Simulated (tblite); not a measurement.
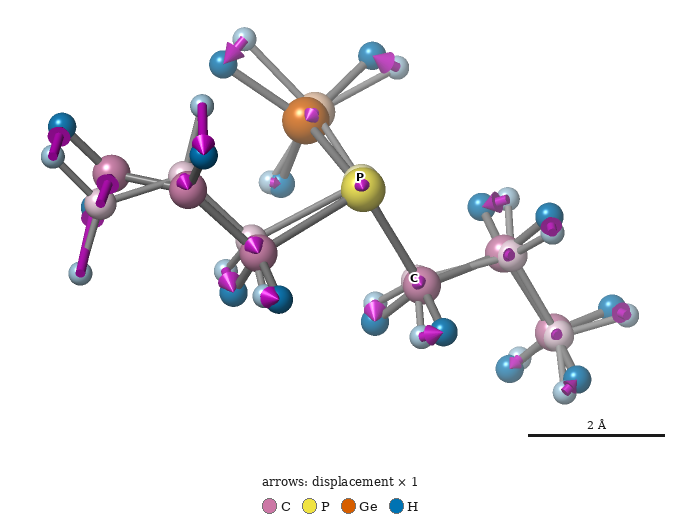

This is a relaxation of C$_{6}$H$_{15}$GeP. The starting structure is drawn faded, the final one solid; purple arrows show the displacements, at their true length. The two geometries are superimposed by the best rigid fit.

A ball-and-stick model, seen at a tilt.

Level of theory: tblite 0.8.0, GFN2-xTB geometry optimisation, gas phase. 

**Describe the change and its energy.**

After 156 geometry steps the energy has fallen by 31.8 kJ/mol. The largest move after the best rigid fit is that of an H atom, 1.77 Å. Largest moves by element: H 1.77 Å, C 0.84 Å, Ge 0.27 Å, P 0.21 Å. Some distances before and after: Ge–H 1.559 → 1.512 Å, Ge–H 1.543 → 1.500 Å, Ge–P 2.289 → 2.323 Å, C–H 1.117 → 1.088 Å. Among the angles between lasting bonds that change: P–Ge–H 109.5° → 115.4°, H–Ge–H 109.8° → 104.2°, H–Ge–H 109.7° → 104.7°. Among other motions, groups turn about C–C by about 70°. The run took 2.3 s on 1 thread of Arm Neoverse N1 (shared host).
